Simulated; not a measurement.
# Relaxation around Tl on the Ca site in CaO

Tl on the Ca site in CaO, a crystal with space group Fm3̄m: neutral, in a supercell of 64 atoms whose total spin moment was set to 1 μB. The atoms were relaxed with PBE.

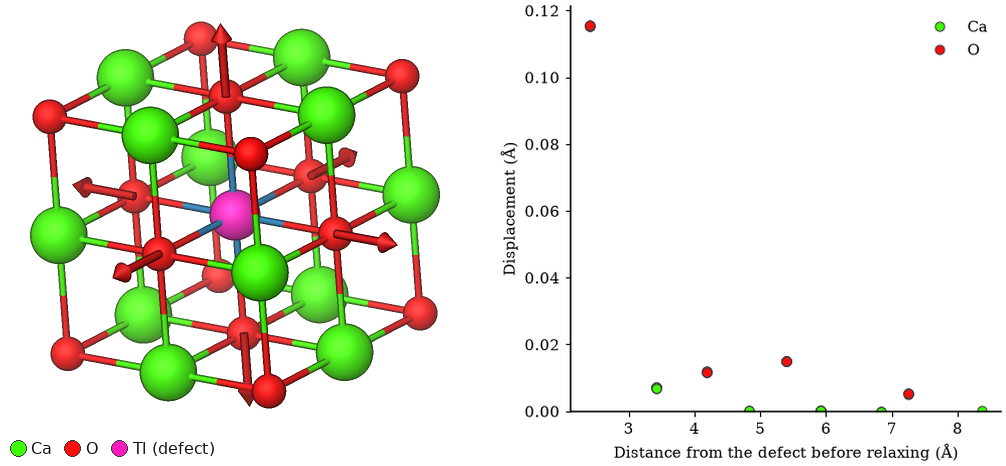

Left: the surroundings of the defect before relaxing, with arrows 13 times as long as the displacements. Right: how far each other atom moves.

The nearest neighbours of the Tl atom are six O. Their distance from it grows from 2.42 to 2.53 Å on average. The largest displacement of another atom is 0.12 Å; beyond 4.8 Å, half the shortest distance between a defect and its periodic image, no atom moves by more than 0.02 Å.

The run (relaxation of atoms, PBE, spin-polarised, Ca31TlO32, 64 atoms, k-mesh 1×1×1, cutoff 420 eV) took 78 s on 4 threads of Arm Neoverse V1, shared host.
